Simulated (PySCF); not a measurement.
NMR shielding calculation, with input and output: C$_{2}$H$_{10}$Si$_{2}$

The run: NMR shielding calculation of C$_{2}$H$_{10}$Si$_{2}$. Method and program: GIAO KT2/6-31G NMR shielding, non-relativistic, gas phase (PySCF 2.14.0).

Some settings of this run were made unusual or wrong on purpose. The geometry comes from this level: GFN2-xTB. Figures and captions count atoms from 1; the log counts them from 0 in places.

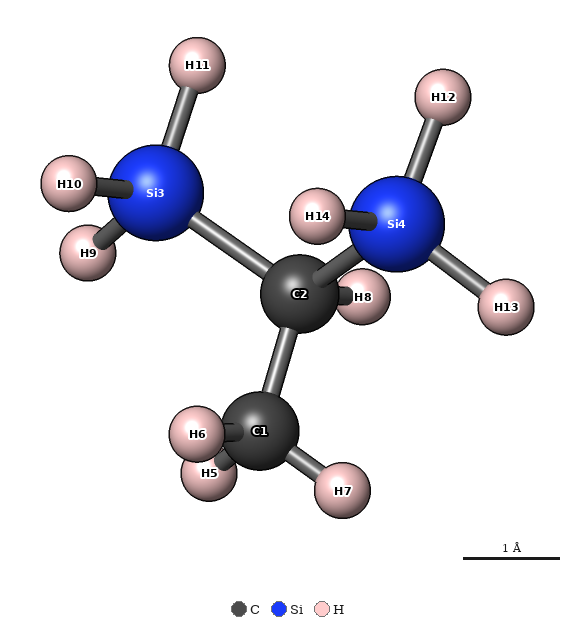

Fig. 1: The structure as given in the input (ball-and-stick view, seen at a tilt; atoms are numbered from 1 in the order of the input). Bond lengths as drawn: C–C 1.53 Å, C–H 1.09 to 1.10 Å, C–Si 1.91 Å and H–Si 1.46 to 1.47 Å.

## Input file
```
{"job": {"kind": "nmr", "xc": "KT2", "basis": "6-31G", "pop": false, "scf": {"level_shift": 0.9, "max_cycle": 56}}, "charge": 0, "multiplicity": 1}
C      0.079261     1.400540    -0.835708
C     -0.039973     0.298398     0.217911
Si    -1.610563    -0.742315    -0.066132
Si     1.551616    -0.746191     0.288671
H     -0.805630     2.036775    -0.841090
H      0.189292     0.973547    -1.831033
H      0.946427     2.032830    -0.646251
H     -0.149035     0.785528     1.193640
H     -2.782863     0.140280    -0.093052
H     -1.516975    -1.440409    -1.350840
H     -1.766585    -1.713405     1.018295
H      1.459050    -1.719699     1.377487
H      2.700713     0.133869     0.527476
H      1.744586    -1.440219    -0.986517
```

The first line tells a small driver script what to run in PySCF; the rest is the geometry in Å.

Launch command:
```bash
OMP_NUM_THREADS=1 python <driver script> task.json out
```

## What the program printed
```
final grid: 99992 points
cycle   1  E = -667.5002575119  dE = -1.381e-02  |g| = 3.333e-01  |ddm| = 2.860e+00
cycle   2  E = -667.5415068879  dE = -4.125e-02  |g| = 1.270e-01  |ddm| = 3.948e-01
cycle   3  E = -667.5476054115  dE = -6.099e-03  |g| = 7.176e-02  |ddm| = 1.563e-01
cycle   4  E = -667.5496637776  dE = -2.058e-03  |g| = 3.935e-02  |ddm| = 8.676e-02
cycle   5  E = -667.5503310418  dE = -6.673e-04  |g| = 2.282e-02  |ddm| = 5.440e-02
cycle   6  E = -667.5505580664  dE = -2.270e-04  |g| = 1.381e-02  |ddm| = 3.120e-02
cycle   7  E = -667.5506423441  dE = -8.428e-05  |g| = 8.789e-03  |ddm| = 1.951e-02
cycle   8  E = -667.5506774253  dE = -3.508e-05  |g| = 5.611e-03  |ddm| = 1.248e-02
cycle   9  E = -667.5506923580  dE = -1.493e-05  |g| = 3.610e-03  |ddm| = 8.156e-03
cycle  10  E = -667.5506988099  dE = -6.452e-06  |g| = 2.381e-03  |ddm| = 5.403e-03
cycle  11  E = -667.5507017106  dE = -2.901e-06  |g| = 1.618e-03  |ddm| = 3.657e-03
cycle  12  E = -667.5507030958  dE = -1.385e-06  |g| = 1.097e-03  |ddm| = 2.523e-03
cycle  13  E = -667.5507037621  dE = -6.663e-07  |g| = 7.546e-04  |ddm| = 1.762e-03
cycle  14  E = -667.5507040864  dE = -3.243e-07  |g| = 5.210e-04  |ddm| = 1.234e-03
cycle  15  E = -667.5507042464  dE = -1.600e-07  |g| = 3.658e-04  |ddm| = 8.729e-04
cycle  16  E = -667.5507043269  dE = -8.052e-08  |g| = 2.596e-04  |ddm| = 6.204e-04
cycle  17  E = -667.5507043684  dE = -4.148e-08  |g| = 1.843e-04  |ddm| = 4.447e-04
cycle  18  E = -667.5507043897  dE = -2.130e-08  |g| = 1.322e-04  |ddm| = 3.197e-04
cycle  19  E = -667.5507044008  dE = -1.107e-08  |g| = 9.522e-05  |ddm| = 2.302e-04
cycle  20  E = -667.5507044066  dE = -5.789e-09  |g| = 6.899e-05  |ddm| = 1.664e-04
cycle  21  E = -667.5507044096  dE = -3.051e-09  |g| = 5.017e-05  |ddm| = 1.207e-04
cycle  22  E = -667.5507044113  dE = -1.621e-09  |g| = 3.664e-05  |ddm| = 8.776e-05
cycle  23  E = -667.5507044121  dE = -8.620e-10  |g| = 2.678e-05  |ddm| = 6.400e-05
level shift removed, Fock matrix diagonalised once more
converged SCF energy = -667.5507044121

GIAO shielding tensors (ppm)
atom      isotropic    diamagn.    paramagn.     s11        s22        s33       span
  0 C      179.753     245.812     -66.059    164.908    172.378    201.974     37.066
  1 C      199.230     247.959     -48.728    191.425    195.389    210.877     19.452
  2 Si     481.936     883.229    -401.293    445.628    456.056    544.124     98.496
  3 Si     482.037     883.255    -401.218    445.911    456.119    544.083     98.173
  4 H       31.370      30.348       1.022     25.877     29.468     38.765     12.888
  5 H       31.688      30.414       1.274     27.858     29.486     37.720      9.862
  6 H       31.373      30.343       1.030     25.874     29.478     38.766     12.891
  7 H       32.418      31.417       1.001     28.382     28.601     40.271     11.890
  8 H       29.321      30.455      -1.135     25.597     27.147     35.218      9.622
  9 H       29.515      30.425      -0.910     26.031     27.948     34.568      8.537
 10 H       29.306      30.334      -1.028     25.116     27.518     35.284     10.168
 11 H       29.316      30.361      -1.046     25.121     27.533     35.293     10.171
 12 H       29.332      30.482      -1.150     25.603     27.159     35.235      9.633
 13 H       29.526      30.453      -0.927     26.042     27.956     34.580      8.538
```

## Outcome

```tsv
quantity	value
outcome	converged
total energy	−667.550704 hartree
HOMO	−6.97 eV
LUMO	−0.06 eV
dipole moment	0.68 D
isotropic shielding, C	179.8 to 199.2 ppm
isotropic shielding, Si	481.9 to 482.0 ppm
isotropic shielding, H	29.3 to 32.4 ppm
hardware	1 CPU thread, shared host
wall time	13 s
peak memory	0.45 GiB
```

## What went wrong

Some settings of this run were drawn to be unusual or wrong. It converged; results that depend on the unusual settings are not reference values.

Hardware: one thread of Arm Neoverse V1. The machine was shared with other jobs.
